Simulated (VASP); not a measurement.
# How a change of volume changes InAs (F-43m)

Wanted: the response of InAs to a change of volume, as a table, with a fit that predicts a row left out.

Method: PBEsol; plane waves and PAW (In_d, As), in the first sound run; inputs show where later runs differ, in VASP 6.6.1.

### Step 1. The starting structure

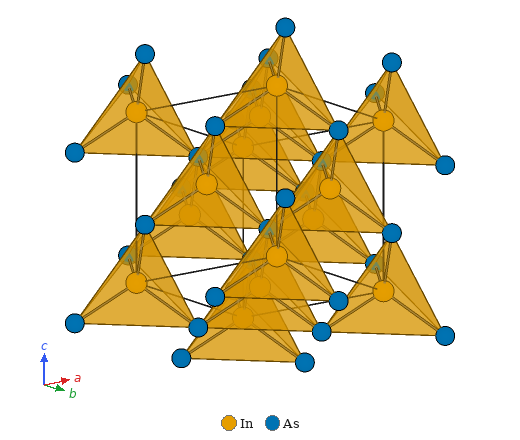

The cell as given, from a free direction (indium orange, arsenic blue). This picture shows the conventional cell, with its axes. Some periodic images of atoms are drawn too.

Structure file:

```xyz
2
Lattice="0.0000 3.0290 3.0290 3.0290 0.0000 3.0290 3.0290 3.0290 0.0000" Properties=species:S:1:pos:R:3 pbc="T T T"
In    0.0000    0.0000    0.0000
As    1.5145    1.5145    1.5145
```

### Step 2. Relax the crystal, PBEsol

The series starts from the cell that this level prefers, so that zero strain is near zero stress.

This step took 2 runs in a row; the last is shown.

Level: PBEsol; plane waves and PAW (In_d, As).

The input, INCAR:

```
SYSTEM = InAs
PREC = Accurate
ENCUT = 450
EDIFF = 1E-07
NELM = 120
ISMEAR = 0
SIGMA = 0.02
LREAL = .FALSE.
ALGO = Normal
GGA = PS
NBANDS = 15
LASPH = .TRUE.
LORBIT = 11
LWAVE = .FALSE.
LCHARG = .FALSE.
KPAR = 12
IBRION = 2
NSW = 40
ISIF = 3
EDIFFG = -0.005
POTIM = 0.4
```

The input, POSCAR:

```
InAs
1.0
    0.0000000000      3.0456045434      3.0456045434
    3.0456045434      0.0000000000      3.0456045434
    3.0456045434      3.0456045434      0.0000000000
In As
1 1
Direct
    0.0000000000      0.0000000000      0.0000000000
    0.2500000000      0.2500000000      0.2500000000
```

The input, KPOINTS:

```
Automatic mesh
0
Gamma
9 9 9
0 0 0
```

The projector-augmented-wave data sets are In_d and As (PBE family, release 64).

Started as:

```sh
$ mpirun -np 12 vasp_std
```

The log of the run:

```text
[banner, memory and clock lines left out]
running   12 mpi-ranks, on    1 nodes
[...]
|                                                                             |
|           W    W    AA    RRRRR   N    N  II  N    N   GGGG   !!!           |
|           W    W   A  A   R    R  NN   N  II  NN   N  G    G  !!!           |
|           W    W  A    A  R    R  N N  N  II  N N  N  G       !!!           |
|           W WW W  AAAAAA  RRRRR   N  N N  II  N  N N  G  GGG   !            |
|           WW  WW  A    A  R   R   N   NN  II  N   NN  G    G                |
|           W    W  A    A  R    R  N    N  II  N    N   GGGG   !!!           |
|                                                                             |
|     For optimal performance we recommend to set                             |
|       NCORE = 2 up to number-of-cores-per-socket                            |
|     NCORE specifies how many cores store one orbital (NPAR=cpu/NCORE).      |
|     This setting can greatly improve the performance of VASP for DFT.       |
[...]
|     You enforced a specific xc type in the INCAR file but a different       |
|     [... a line on the potential file left out ...]
|     I HOPE YOU KNOW WHAT YOU ARE DOING!                                     |
|                                                                             |

 LDA part: xc-table for (Slater+PW92), standard interpolation
 POSCAR, INCAR and KPOINTS ok, starting setup
[...]
entering main loop
       N       E                     dE             d eps       ncg     rms          rms(c)
DAV:   1     0.105999339054E+03    0.10600E+03   -0.77527E+03  1050   0.116E+03
DAV:   2    -0.172912698461E+01   -0.10773E+03   -0.10374E+03  1127   0.283E+02
DAV:   3    -0.860209019909E+01   -0.68730E+01   -0.68405E+01  1372   0.745E+01
DAV:   4    -0.877300027274E+01   -0.17091E+00   -0.17088E+00  1349   0.133E+01
[...]
DAV:  12    -0.848898196071E+01    0.28008E-08   -0.57608E-06  1183   0.252E-02    0.840E-03
DAV:  13    -0.848898207495E+01   -0.11423E-06   -0.11745E-06  1407   0.598E-03    0.393E-03
DAV:  14    -0.848898201899E+01    0.55956E-07   -0.64297E-08   967   0.256E-03
   1 F= -.84889820E+01 E0= -.84889609E+01  d E =-.848898E+01
[...]
reached required accuracy - stopping structural energy minimisation
```

Run time: 13 s. Hardware: 12 MPI ranks of AMD EPYC 7R43, shared host; peak memory 1.8 GiB; 1.9 min of CPU time.

The logs omit lines about the potential files and the build; timing stands in the text.

OUTCAR, selected parts (step 2):

```text
  Total        0.0020638      0.0020638      0.0020638      0.0000000     -0.0000000     -0.0000000
  in kB        0.0585245      0.0585245      0.0585245      0.0000000     -0.0000000     -0.0000000
  external PRESSURE =       0.0585245 kB  Pullay stress =       0.0000000 kB

 POSITION                                       TOTAL-FORCE (eV/Angst)
 -----------------------------------------------------------------------------------
      0.00000      0.00000      0.00000         0.000000      0.000000     -0.000000
      1.52280      1.52280      1.52280        -0.000000     -0.000000      0.000000
 -----------------------------------------------------------------------------------
    total drift:                                0.000000      0.000000      0.000000

  FREE ENERGIE OF THE ION-ELECTRON SYSTEM (eV)
  ---------------------------------------------------
  free  energy   TOTEN  =        -8.4889820190 eV

  energy  without entropy=       -8.4889396974  energy(sigma->0) =       -8.48896086

 reached required accuracy - stopping structural energy minimisation

[... 3 further parts left out ...]
[key lines of the parts left out:]
E-fermi :   4.1613
```

Read from the output:

- energy(sigma→0) of the program: -8.4890 eV
- stress, compression positive: xx, yy, zz 0.01, 0.01, 0.01 GPa
- volume: 56.500 Å³
- ionic steps: 1

### Step 3. Relax at fixed volume, PBEsol

One member in full: the volume is scaled by 1.03, and the cell is held.

Level: PBEsol; plane waves and PAW (In_d, As).

INCAR, as its differences from that of step 2:

```diff
@@ -15,7 +15,8 @@
 LCHARG = .FALSE.
-KPAR = 12
+KPAR = 3
 IBRION = 2
 NSW = 40
-ISIF = 3
-EDIFFG = -0.005
+ISIF = 2
+EDIFFG = -0.004
 POTIM = 0.4
+MAXMIX = 40
```

The input, POSCAR:

```
InAs
1.0
    0.0000000000      3.0757610050      3.0757610050
    3.0757610050      0.0000000000      3.0757610050
    3.0757610050      3.0757610050      0.0000000000
In As
1 1
Direct
    0.0000000000      0.0000000000      0.0000000000
    0.2500000000      0.2500000000      0.2500000000
```

KPOINTS is that of step 2.

Started as:

```sh
$ mpirun -np 3 vasp_std
```

The log of the run:

```text
[banner, memory and clock lines left out]
running    3 mpi-ranks, on    1 nodes
[...]
[... a notice as in an earlier step ...]

 LDA part: xc-table for (Slater+PW92), standard interpolation
 POSCAR, INCAR and KPOINTS ok, starting setup
[...]
entering main loop
       N       E                     dE             d eps       ncg     rms          rms(c)
DAV:   1     0.109599854686E+03    0.10960E+03   -0.76646E+03  1057   0.114E+03
DAV:   2    -0.130486764176E+01   -0.11090E+03   -0.10663E+03  1176   0.292E+02
DAV:   3    -0.857101918252E+01   -0.72662E+01   -0.72357E+01  1344   0.762E+01
DAV:   4    -0.875243005980E+01   -0.18141E+00   -0.18137E+00  1314   0.140E+01
[...]
DAV:  12    -0.848076542882E+01    0.36881E-06   -0.48605E-06  1263   0.227E-02    0.800E-03
DAV:  13    -0.848076555039E+01   -0.12157E-06   -0.11949E-06  1358   0.611E-03    0.337E-03
DAV:  14    -0.848076555312E+01   -0.27319E-08   -0.51377E-08   959   0.235E-03
   1 F= -.84807656E+01 E0= -.84807444E+01  d E =-.848077E+01
[...]
reached required accuracy - stopping structural energy minimisation
```

It took 23 s on 3 MPI ranks; peak memory 0.44 GiB; 52 s of CPU time.

Parts of OUTCAR (step 3):

```text
  Total       -0.5562908     -0.5562908     -0.5562908      0.0000000      0.0000000      0.0000000
  in kB      -15.3152713    -15.3152713    -15.3152713      0.0000000      0.0000000      0.0000000
  external PRESSURE =     -15.3152713 kB  Pullay stress =       0.0000000 kB

 POSITION                                       TOTAL-FORCE (eV/Angst)
 -----------------------------------------------------------------------------------
      0.00000      0.00000      0.00000         0.000000      0.000000      0.000000
      1.53788      1.53788      1.53788        -0.000000     -0.000000     -0.000000
 -----------------------------------------------------------------------------------
    total drift:                                0.000000      0.000000      0.000000

  FREE ENERGIE OF THE ION-ELECTRON SYSTEM (eV)
  ---------------------------------------------------
  free  energy   TOTEN  =        -8.4807655531 eV

  energy  without entropy=       -8.4807232315  energy(sigma->0) =       -8.48074439

[... 2 parts as in an earlier step ...]

[... 2 further parts left out ...]
[key lines of the parts left out:]
E-fermi :   3.8749
```

Numbers from this step:

- energy(sigma→0) of the program: -8.4807 eV
- stress, compression positive: xx, yy, zz -1.53, -1.53, -1.53 GPa
- ionic steps: 1

### Step 4. Band edges, TB-mBJ with spin-orbit coupling

Short lines in KPOINTS_OPT sample the zone centre along and across the axis, for masses, and the other valleys.

Level: TB-mBJ, spin-orbit coupling; plane waves and PAW (In_d, As).

The input, INCAR:

```
SYSTEM = InAs
PREC = Accurate
ENCUT = 450
EDIFF = 1E-06
NELM = 150
ISMEAR = 0
SIGMA = 0.02
LREAL = .FALSE.
ALGO = Normal
METAGGA = MBJ
LASPH = .TRUE.
LNONCOLLINEAR = .TRUE.
MAGMOM = 0 0 0 0 0 0
NBANDS = 28
GGA_COMPAT = .FALSE.
LSORBIT = .TRUE.
LWAVE = .FALSE.
LCHARG = .FALSE.
KPAR = 3
```

POSCAR is that of step 3.

The input, KPOINTS:

```
Automatic mesh
0
Gamma
7 7 7
0 0 0
```

The input, KPOINTS_OPT:

```
Line mode
6
Line-mode
Reciprocal
  0.00000000   0.00000000   0.00000000
  0.02447613   0.02447613   0.00000000

  0.00000000   0.00000000   0.00000000
  0.00000000  -0.02447613  -0.02447613

  0.31000000   0.31000000   0.00000000
  0.50000000   0.50000000   0.00000000

  0.00000000   0.31000000   0.31000000
  0.00000000   0.50000000   0.50000000

  0.45000000   0.45000000   0.45000000
  0.50000000   0.50000000   0.50000000

  0.45000000   0.00000000   0.00000000
  0.50000000   0.00000000   0.00000000

  0.42500000   0.42500000   0.00000000
  0.42500000   0.44947613   0.02447613

  0.50000000   0.50000000   0.50000000
  0.48269276   0.51730724   0.50000000
```

Started as:

```sh
$ mpirun -np 3 vasp_ncl
```

The log of the run:

```text
[banner, memory and clock lines left out]
running    3 mpi-ranks, on    1 nodes
[...]
[... a notice as in an earlier step ...]

 LDA part: xc-table for (None), standard interpolation
 POSCAR, INCAR and KPOINTS ok, starting setup
[...]
entering main loop
       N       E                     dE             d eps       ncg     rms          rms(c)
DAV:   1     0.545462109499E+03    0.54546E+03   -0.72036E+03  1680   0.123E+03
DAV:   2     0.409254593887E+03   -0.13621E+03   -0.13113E+03  1700   0.327E+02
DAV:   3     0.395950068190E+03   -0.13305E+02   -0.13110E+02  2128   0.119E+02
DAV:   4     0.395423470077E+03   -0.52660E+00   -0.52522E+00  1984   0.245E+01
[...]
DAV:  34     0.397389434495E+03   -0.12814E-04   -0.42559E-10   888   0.230E-04    0.873E-05
DAV:  35     0.397389425711E+03   -0.87841E-05   -0.36933E-10   888   0.217E-04    0.610E-05
DAV:  36     0.397389425491E+03   -0.21969E-06   -0.23735E-10   888   0.148E-04
   1 F= 0.39738943E+03 E0= 0.39738943E+03  d E =-.155325E-12  mag=     0.0000     0.0000     0.0000
 Start KPOINTS_OPT (optional k-point list driver)
k-point batch [1-30\48]
       N       E                     dE             ncg
DAV:   1     0.143437026741E+04   -0.65044E+04     1680
DAV:   2    -0.265583259300E+04   -0.40902E+04     1696
DAV:   3    -0.312482893927E+04   -0.46900E+03     2120
DAV:   4    -0.314519925088E+04   -0.20370E+02     1980
DAV:   5    -0.314684056265E+04   -0.16413E+01     3252
DAV:   6    -0.314685148845E+04   -0.10926E-01     2264
DAV:   7    -0.314685212584E+04   -0.63739E-03     3000
DAV:   8    -0.314685214473E+04   -0.18887E-04     2520
DAV:   9    -0.314685214538E+04   -0.65643E-06     1480
k-point batch [31-48\48]
       N       E                     dE             ncg
DAV:   1     0.615654585919E+04   -0.76121E+04     1008
DAV:   2     0.372740653814E+04   -0.24291E+04     1032
DAV:   3     0.345891248611E+04   -0.26849E+03     1228
DAV:   4     0.344804144069E+04   -0.10871E+02     1232
DAV:   5     0.344710953929E+04   -0.93190E+00     1964
DAV:   6     0.344710281441E+04   -0.67249E-02     1368
DAV:   7     0.344710239495E+04   -0.41946E-03     1876
DAV:   8     0.344710238632E+04   -0.86277E-05     1420
DAV:   9     0.344710238605E+04   -0.27003E-06      920
```

It took 8 min on 3 MPI ranks; peak memory 0.99 GiB; 19 min of CPU time.

From OUTCAR (step 4):

```text
  LATTYP: Found a face centered cubic cell.
 ALAT       =     6.1515220100

 Subroutine GETGRP returns: Found 24 space group operations
 (whereof 24 operations were pure point group operations)

The static configuration has the point symmetry T_d .

 Found     30 irreducible k-points:

   k-points           NKPTS =     30   k-points in BZ     NKDIM =     30   number of bands    NBANDS=     28

   dimension x,y,z NGX =    30 NGY =   30 NGZ =   30
   dimension x,y,z NGXF=    60 NGYF=   60 NGZF=   60

   ENCUT  =  450.0 eV  33.07 Ry    5.75 a.u.   7.52  7.52  7.52*2*pi/ulx,y,z

   NELECT =      18.0000    total number of electrons

 E-fermi :   4.1991

 k-point     1 :       0.0000    0.0000    0.0000
  band No.  band energies     occupation
    ...
     14       3.7992      1.00000
     15       4.1099      1.00000
     16       4.1099      1.00000
     17       4.1099      1.00000
     18       4.1099      1.00000
     19       4.4511      0.00000
     20       4.4511      0.00000
     21       8.0500      0.00000
     22       8.0500      0.00000
     23       8.4652      0.00000
    ...

 k-point     2 :       0.1429    0.0000    0.0000
  band No.  band energies     occupation
    ...
     14       2.2041      1.00000
     15       3.7009      1.00000
     16       3.7009      1.00000
     17       3.9063      1.00000
     18       3.9152      1.00000
     19       5.6278      0.00000
     20       5.6278      0.00000
     21       8.3992      0.00000
     22       8.3992      0.00000
     23       8.6682      0.00000
    ...

  Total      -63.7383280    -63.7383280    -63.7383280      0.0000000     -0.0000000      0.0000000
  in kB    -1754.7833038  -1754.7833038  -1754.7833038      0.0000000     -0.0000000      0.0000000
  external PRESSURE =   -1754.7833038 kB  Pullay stress =       0.0000000 kB

  FREE ENERGIE OF THE ION-ELECTRON SYSTEM (eV)
  ---------------------------------------------------
  free  energy   TOTEN  =       397.3894254913 eV

  energy  without entropy=      397.3894254913  energy(sigma->0) =      397.38942549

 Spin-Orbit-Coupling matrix elements
 Ion:    1  E_soc:     -0.0655280
 Ion:    2  E_soc:     -0.0236383

[... 2 parts as in an earlier step ...]

[... 7 further parts left out ...]
```

### Step 5. Band edges, r2SCAN with spin-orbit coupling

Short lines in KPOINTS_OPT sample the zone centre along and across the axis, for masses, and the other valleys.

Level: r2SCAN, spin-orbit coupling; plane waves and PAW (In_d, As).

INCAR, as its differences from that of step 4:

```diff
@@ -4,3 +4,3 @@
 EDIFF = 1E-06
-NELM = 150
+NELM = 100
 ISMEAR = 0
@@ -9,3 +9,3 @@
 ALGO = Normal
-METAGGA = MBJ
+METAGGA = R2SCAN
 LASPH = .TRUE.
```

POSCAR is that of step 4.

KPOINTS is that of step 4.

KPOINTS_OPT is that of step 4.

Started as:

```sh
$ mpirun -np 3 vasp_ncl
```

The log of the run:

```text
[... set-up lines as in an earlier step ...]
 entering main loop
       N       E                     dE             d eps       ncg     rms          rms(c)
DAV:   1     0.115047679545E+03    0.11505E+03   -0.74825E+03  1680   0.127E+03
DAV:   2    -0.262080424626E+02   -0.14126E+03   -0.13613E+03  1700   0.342E+02
DAV:   3    -0.408692858399E+02   -0.14661E+02   -0.14445E+02  2112   0.125E+02
DAV:   4    -0.414708381866E+02   -0.60155E+00   -0.59974E+00  1960   0.266E+01
[...]
DAV:  12    -0.380964586588E+02    0.36065E-05   -0.20895E-05  2168   0.668E-02    0.182E-02
DAV:  13    -0.380964600098E+02   -0.13510E-05   -0.59108E-06  1708   0.235E-02    0.595E-03
DAV:  14    -0.380964597831E+02    0.22673E-06   -0.23550E-07  1024   0.593E-03
   1 F= -.38096460E+02 E0= -.38096427E+02  d E =-.657947E-04  mag=     0.0000     0.0000    -0.0000
 Start KPOINTS_OPT (optional k-point list driver)
k-point batch [1-30\48]
       N       E                     dE             ncg
DAV:   1     0.137235196271E+04   -0.65664E+04     1680
DAV:   2    -0.286908706782E+04   -0.42414E+04     1696
DAV:   3    -0.334142676899E+04   -0.47234E+03     2116
DAV:   4    -0.336131297525E+04   -0.19886E+02     1976
DAV:   5    -0.336243021186E+04   -0.11172E+01     2828
DAV:   6    -0.336243963766E+04   -0.94258E-02     2068
DAV:   7    -0.336244015227E+04   -0.51460E-03     2748
DAV:   8    -0.336244016065E+04   -0.83880E-05     1740
DAV:   9    -0.336244016111E+04   -0.45303E-06     1264
k-point batch [31-48\48]
       N       E                     dE             ncg
DAV:   1     0.611577110653E+04   -0.76528E+04     1008
DAV:   2     0.359661207720E+04   -0.25192E+04     1032
DAV:   3     0.332424297144E+04   -0.27237E+03     1196
DAV:   4     0.331299091080E+04   -0.11252E+02     1216
DAV:   5     0.331233209549E+04   -0.65882E+00     1680
DAV:   6     0.331232505979E+04   -0.70357E-02     1296
DAV:   7     0.331232470682E+04   -0.35297E-03     1668
DAV:   8     0.331232470295E+04   -0.38654E-05     1152
DAV:   9     0.331232470276E+04   -0.19150E-06      776
```

The job ended after 10 min (3 MPI ranks; peak memory 1 GiB).

From OUTCAR (step 5):

```text
  Total       -0.3969933     -0.3969933     -0.3969933      0.0000000      0.0000000      0.0000000
  in kB      -10.9296431    -10.9296431    -10.9296431      0.0000000      0.0000000      0.0000000
  external PRESSURE =     -10.9296431 kB  Pullay stress =       0.0000000 kB

  FREE ENERGIE OF THE ION-ELECTRON SYSTEM (eV)
  ---------------------------------------------------
  free  energy   TOTEN  =       -38.0964597831 eV

  energy  without entropy=      -38.0963939884  energy(sigma->0) =      -38.09642689

[... 3 parts as in an earlier step ...]

[... 1 further part left out ...]
[key lines of the parts left out:]
E-fermi :   3.8737
```

Read from the output:

| Property | Result |
| --- | --- |
| energy(sigma→0) of the program | -38.0964 eV |
| stress, compression positive | xx, yy, zz -1.09, -1.09, -1.09 GPa |

The run ends at a pressure of -1.09 GPa.

[end of part 1 of 2]

[Lines on the potential files, build, host, timing and source positions are cut from VASP's logs without a mark.]

[Logs are printed without paths, hosts, clocks, repeated set-up lines and the standing remarks that a program may print on its own settings, such as how far it seeks lower states.]

[Hosts, paths, dates, database ids (printed as entryN), source tags and the programs' standing remarks are cut or masked in the printed files.]

[In band tables of VASP the shares of atoms and orbitals are scaled to a sum of 1 inside the atoms' spheres.]
